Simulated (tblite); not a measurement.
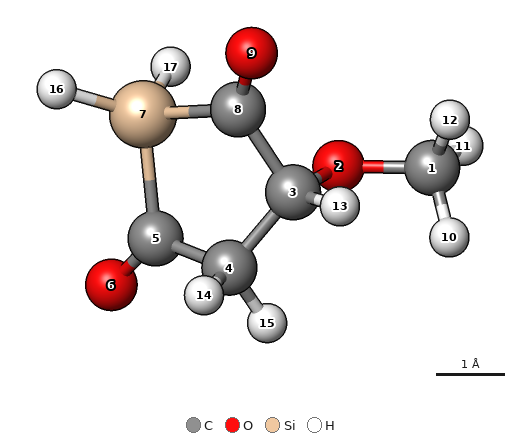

The structure as given in the input (ball-and-stick view, seen at a tilt; atoms are numbered from 1 in the order of the input).

**Geometry relaxation, with input and output: C₅H₈O₃Si**

The run: geometry relaxation of C₅H₈O₃Si. Method and program: GFN2-xTB geometry optimisation, gas phase (tblite 0.8.0).

It belongs to a series of runs on one base structure; here: H on C replaced by OCH3.

## The input
```
{"job": {"kind": "relax", "xc": "GFN2-xTB", "basis": "xTB"}, "charge": 0, "multiplicity": 1}
C      2.268200     0.602500    -0.403000
O      0.877100     0.410700    -0.463400
C      0.427900    -0.134200     0.774000
C     -0.357700    -1.375600     0.538600
C     -1.610900    -1.086000    -0.198600
O     -2.246700    -1.834600    -0.959600
Si    -2.044600     0.684700     0.213300
C     -0.521700     0.929200     1.272400
O     -0.346600     1.745200     2.151800
H      2.716500    -0.385400    -0.211000
H      2.549800     1.043400    -1.373600
H      2.517800     1.311900     0.417100
H      1.242800    -0.262800     1.481800
H     -0.540300    -1.884100     1.514100
H      0.255700    -2.072100    -0.073000
H     -3.285900     0.817300     0.946900
H     -1.908200     1.501900    -0.988100
```

The first line tells a small driver script what to run in tblite; the rest is the geometry in Å.

Command:
```bash
OMP_NUM_THREADS=1 python <driver script> task.json out
```

## What the program printed
```
step      E/eV     max force
  0    -779.22176    2.821
  1    -779.34286    3.518
  2    -779.44834    0.712
  3    -779.48849    0.579
  4    -779.54141    0.406
  5    -779.55164    0.239
  6    -779.56253    0.212
  7    -779.56901    0.271
  8    -779.57671    0.281
  9    -779.58444    0.252
 10    -779.59259    0.234
 11    -779.59822    0.175
 12    -779.60180    0.141
 13    -779.60527    0.127
 14    -779.60693    0.090
 15    -779.60774    0.057
 16    -779.60826    0.053
 17    -779.60879    0.056
 18    -779.60929    0.061
 19    -779.60971    0.052
 20    -779.61007    0.055
 21    -779.61042    0.054
 22    -779.61079    0.051
 23    -779.61120    0.050
 24    -779.61168    0.064
 25    -779.61232    0.074
 26    -779.61319    0.102
 27    -779.61428    0.101
 28    -779.61558    0.077
 29    -779.61707    0.094
 30    -779.61877    0.117
 31    -779.62063    0.116
 32    -779.62253    0.115
 33    -779.62478    0.128
 34    -779.62810    0.154
 35    -779.63326    0.230
 36    -779.63963    0.237
 37    -779.63682    0.509
 38    -779.64716    0.258
 39    -779.65104    0.134
 40    -779.65487    0.116
 41    -779.65892    0.139
 42    -779.66195    0.129
 43    -779.66581    0.124
 44    -779.66947    0.142
 45    -779.67254    0.118
 46    -779.67534    0.152
 47    -779.67789    0.125
 48    -779.68198    0.134
 49    -779.68421    0.131
 50    -779.68735    0.114
 51    -779.68943    0.130
 52    -779.69185    0.129
 53    -779.69429    0.102
 54    -779.69663    0.087
 55    -779.69827    0.097
 56    -779.69954    0.104
 57    -779.70075    0.098
 58    -779.70191    0.079
 59    -779.70285    0.055
 60    -779.70352    0.055
 61    -779.70406    0.048
 62    -779.70458    0.047
 63    -779.70508    0.062
 64    -779.70550    0.047
 65    -779.70582    0.035
 66    -779.70601    0.030
 67    -779.70618    0.029
 68    -779.70642    0.039
 69    -779.70667    0.035
 70    -779.70691    0.046
 71    -779.70715    0.044
 72    -779.70742    0.038
 73    -779.70771    0.043
 74    -779.70796    0.033
 75    -779.70815    0.027
 76    -779.70836    0.032
 77    -779.70865    0.045
 78    -779.70908    0.060
 79    -779.70958    0.059
 80    -779.71007    0.054
 81    -779.71052    0.051
 82    -779.71098    0.059
 83    -779.71140    0.050
 84    -779.71171    0.038
 85    -779.71193    0.037
 86    -779.71212    0.039
 87    -779.71237    0.042
 88    -779.71265    0.041
 89    -779.71287    0.045
 90    -779.71300    0.046
 91    -779.71312    0.039
 92    -779.71330    0.026
 93    -779.71349    0.022
 94    -779.71363    0.025
 95    -779.71370    0.023
 96    -779.71377    0.020
 97    -779.71385    0.017
 98    -779.71391    0.019
 99    -779.71395    0.011
100    -779.71397    0.012
101    -779.71399    0.010
102    -779.71401    0.009
```

## Trajectory as extended XYZ (Å, eV, eV/Å), 6 of the 103 frames kept, from step=0 to step=102
```
17
Properties=species:S:1:pos:R:3:forces:R:3 step=0 energy=-779.22176
C     2.2682    0.6025   -0.4030   -0.0020   0.4080  -0.2360
O     0.8771    0.4107   -0.4634    0.1260  -0.1020   0.3290
C     0.4279   -0.1342    0.7740    0.0870   0.9510   0.4850
C    -0.3577   -1.3756    0.5386    0.8570  -2.3490  -0.0600
C    -1.6109   -1.0860   -0.1986   -1.8650  -1.4130  -1.5760
O    -2.2467   -1.8346   -0.9596    1.6580   1.1300   1.6790
Si   -2.0446    0.6847    0.2133   -1.0990   1.2220  -0.7580
C    -0.5217    0.9292    1.2724   -0.4460   0.7860   0.9030
O    -0.3466    1.7452    2.1518    0.4600  -0.5510  -0.3570
H     2.7165   -0.3854   -0.2110    0.4020   0.4220  -0.2490
H     2.5498    1.0434   -1.3736    0.1050  -0.3460   0.4280
H     2.5178    1.3119    0.4171    0.0640  -0.3210  -0.4310
H     1.2428   -0.2628    1.4818    0.3140  -0.2460   0.0330
H    -0.5403   -1.8841    1.5141   -0.1830   0.2600  -0.6060
H     0.2557   -2.0721   -0.0730   -0.2030   0.0640   0.3050
H    -3.2859    0.8173    0.9469   -0.1710   0.0470   0.0990
H    -1.9082    1.5019   -0.9881   -0.1040   0.0360   0.0110
17
Properties=species:S:1:pos:R:3:forces:R:3 step=20 energy=-779.61007
C     2.3048    0.6272   -0.4191   -0.0080   0.0190  -0.0070
O     0.9229    0.3723   -0.3888   -0.0100  -0.0250   0.0010
C     0.4284   -0.1579    0.8396   -0.0100  -0.0040   0.0130
C    -0.3440   -1.4384    0.5420   -0.0050  -0.0030   0.0050
C    -1.6234   -1.0850   -0.2039    0.0060   0.0000   0.0370
O    -2.2166   -1.8716   -0.8966    0.0070   0.0010  -0.0040
Si   -2.0978    0.7521    0.1626    0.0080  -0.0230  -0.0220
C    -0.5625    0.9200    1.3047    0.0360   0.0260  -0.0320
O    -0.3210    1.7113    2.1782    0.0100  -0.0310   0.0190
H     2.8819   -0.2957   -0.2869   -0.0010   0.0120   0.0080
H     2.5115    1.0427   -1.4029    0.0040   0.0100  -0.0250
H     2.6026    1.3505    0.3470   -0.0180   0.0140   0.0200
H     1.2391   -0.3138    1.5599    0.0000  -0.0010  -0.0130
H    -0.6286   -1.9291    1.4768   -0.0130  -0.0020  -0.0240
H     0.2568   -2.1345   -0.0477   -0.0320  -0.0020   0.0270
H    -3.3502    0.8763    0.9009    0.0040  -0.0050   0.0050
H    -2.0111    1.5858   -1.0262    0.0230   0.0130  -0.0080
17
Properties=species:S:1:pos:R:3:forces:R:3 step=41 energy=-779.65892
C     2.1838    0.7741   -0.4475   -0.0560  -0.0280   0.0600
O     0.9756    0.0419   -0.4840    0.0600   0.0900   0.0280
C     0.4937   -0.3237    0.8008    0.0200   0.0260   0.0000
C    -0.4289   -1.5242    0.6203    0.0280  -0.0020   0.0500
C    -1.6186   -1.0753   -0.2176    0.0310  -0.0550   0.0370
O    -2.2793   -1.8288   -0.8833    0.0230   0.0130  -0.0500
Si   -1.9087    0.8124    0.0832    0.0000  -0.0610  -0.0630
C    -0.4128    0.8169    1.2863   -0.0010  -0.0170   0.0320
O    -0.2037    1.4750    2.2720    0.0690   0.0360  -0.0110
H     3.0284    0.1161   -0.1967   -0.0930   0.0640   0.0050
H     2.3330    1.1820   -1.4459   -0.0290  -0.0070   0.0350
H     2.1377    1.5890    0.2861    0.0030  -0.0360  -0.1200
H     1.3288   -0.5138    1.4863   -0.0290  -0.0880   0.0440
H    -0.8328   -1.8162    1.5950    0.0470  -0.0590  -0.0230
H     0.0924   -2.3797    0.1820   -0.1000   0.0940  -0.0240
H    -3.1711    1.0089    0.7883   -0.0030   0.0610   0.0120
H    -1.7246    1.6575   -1.0857    0.0310  -0.0280  -0.0110
17
Properties=species:S:1:pos:R:3:forces:R:3 step=61 energy=-779.70406
C     2.0342    0.8533   -0.4353   -0.0180   0.0030  -0.0240
O     0.9353   -0.0280   -0.4439   -0.0110  -0.0380  -0.0200
C     0.5025   -0.4274    0.8513    0.0090   0.0170  -0.0040
C    -0.4539   -1.5949    0.6464   -0.0030   0.0310  -0.0130
C    -1.6057   -1.0786   -0.2055   -0.0050   0.0070  -0.0080
O    -2.2612   -1.7785   -0.9325    0.0090  -0.0200   0.0430
Si   -1.7826    0.8240    0.0736   -0.0090  -0.0290   0.0090
C    -0.3263    0.7684    1.3260   -0.0270  -0.0090   0.0310
O    -0.0266    1.4926    2.2390    0.0060   0.0010   0.0110
H     2.9320    0.3474   -0.0622   -0.0020   0.0200  -0.0190
H     2.1838    1.1593   -1.4687    0.0390  -0.0250  -0.0020
H     1.8451    1.7385    0.1787   -0.0090   0.0160   0.0240
H     1.3561   -0.6654    1.4980   -0.0090  -0.0210   0.0330
H    -0.8602   -1.9227    1.6064    0.0050   0.0100  -0.0050
H     0.0368   -2.4431    0.1678   -0.0010   0.0110  -0.0310
H    -3.0342    1.1881    0.7334    0.0270  -0.0010  -0.0310
H    -1.4822    1.5789   -1.1329    0.0010   0.0270   0.0060
17
Properties=species:S:1:pos:R:3:forces:R:3 step=82 energy=-779.71098
C     2.0025    0.8758   -0.4503   -0.0050   0.0020   0.0080
O     0.9507   -0.0620   -0.4479    0.0020   0.0100   0.0060
C     0.5149   -0.4437    0.8506    0.0020   0.0050  -0.0080
C    -0.4472   -1.6055    0.6387    0.0170   0.0170  -0.0100
C    -1.6201   -1.0783   -0.1778   -0.0030   0.0050   0.0370
O    -2.3401   -1.7871   -0.8307   -0.0170  -0.0260  -0.0210
Si   -1.7442    0.8347    0.0583    0.0570   0.0070  -0.0150
C    -0.3206    0.7413    1.3444    0.0120  -0.0030   0.0180
O    -0.0534    1.4192    2.3014   -0.0090  -0.0030   0.0230
H     2.9030    0.4481    0.0034    0.0110   0.0040   0.0070
H     2.2005    1.1149   -1.4935   -0.0120  -0.0250   0.0050
H     1.7355    1.7907    0.0881    0.0010   0.0020   0.0050
H     1.3618   -0.6901    1.5057   -0.0080   0.0010  -0.0230
H    -0.8295   -1.9670    1.5972    0.0110   0.0090  -0.0400
H     0.0391   -2.4335    0.1188   -0.0300   0.0200   0.0190
H    -3.0086    1.2548    0.6492   -0.0090  -0.0020   0.0120
H    -1.3511    1.5996   -1.1161   -0.0230  -0.0220  -0.0250
17
Properties=species:S:1:pos:R:3:forces:R:3 step=102 energy=-779.71401
C     1.9909    0.8920   -0.4546    0.0000   0.0040   0.0000
O     0.9545   -0.0619   -0.4544    0.0010  -0.0060  -0.0020
C     0.5243   -0.4472    0.8429   -0.0030  -0.0040   0.0000
C    -0.4444   -1.6040    0.6327   -0.0020  -0.0020   0.0030
C    -1.6314   -1.0718   -0.1580    0.0030  -0.0080  -0.0010
O    -2.3828   -1.7809   -0.7751    0.0030   0.0020   0.0010
Si   -1.7133    0.8466    0.0464   -0.0030   0.0000   0.0040
C    -0.3137    0.7260    1.3580   -0.0050   0.0040   0.0000
O    -0.0892    1.3500    2.3615   -0.0030  -0.0060  -0.0050
H     2.8826    0.4974    0.0445    0.0080  -0.0030   0.0000
H     2.2193    1.0944   -1.4990   -0.0020  -0.0030   0.0020
H     1.6917    1.8210    0.0417   -0.0020   0.0010   0.0030
H     1.3739   -0.7039    1.4898    0.0040   0.0040  -0.0020
H    -0.8124   -1.9752    1.5919    0.0000  -0.0010   0.0010
H     0.0296   -2.4299    0.1000    0.0000   0.0090  -0.0020
H    -2.9738    1.2963    0.6258    0.0030   0.0070   0.0020
H    -1.3127    1.5632   -1.1545   -0.0020   0.0010  -0.0030
```

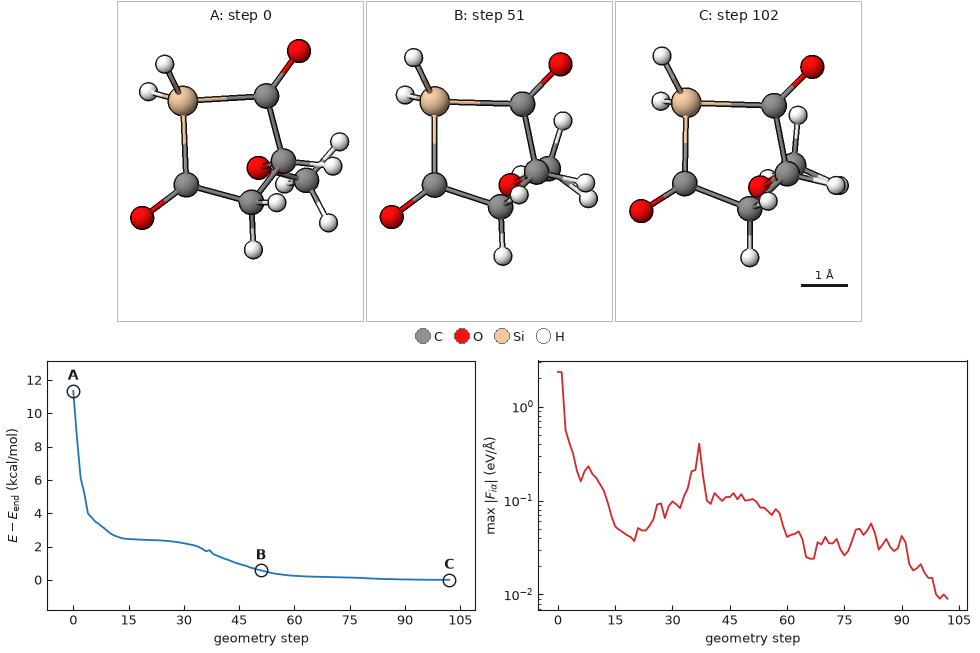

Frames of the relaxation (ball-and-stick view, seen at a tilt) above the curves, on which the letters mark them (steps are counted from 0).

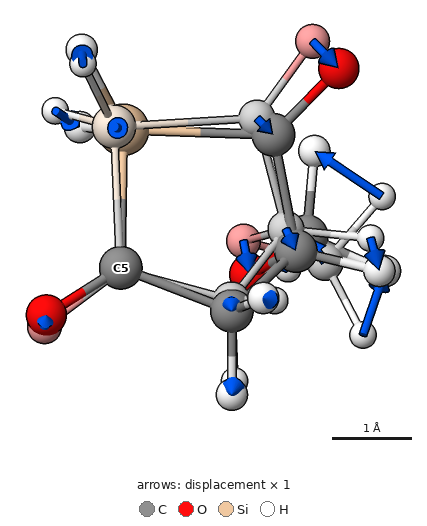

Start (faint) and end (solid) with the displacements as blue arrows, at true length (ball-and-stick view, seen at a tilt). The two geometries are laid on each other by the best rigid fit. After 102 geometry steps the energy has fallen by 11.4 kcal/mol. The largest force component goes from 2.3 to 0.009 eV/Å. The atom that moves furthest after the best rigid fit is H12 (1.04 Å). By element the largest moves are H 1.04 Å, O 0.52 Å, C 0.41 Å, Si 0.40 Å. Among the contacts that change: C5–Si7 1.869 → 1.931 Å, Si7–C8 1.871 → 1.922 Å, C4–C5 1.483 → 1.522 Å, C5–O6 1.242 → 1.203 Å. Among the angles that change: C4–C5–O6 128.3° → 123.2°, C1–O2–C3 109.1° → 114.0°, C8–Si7–H17 108.5° → 113.2°. (Atoms are counted from 1 in the order of the input.)

## Results in brief

- outcome: converged
- total energy: −779.7140 eV
- hardware: 1 CPU thread, shared host
- wall time: 3 s
- peak memory: 0.18 GiB

Hardware used: one thread of Intel Xeon at 2.5 GHz. The machine was shared with other jobs.
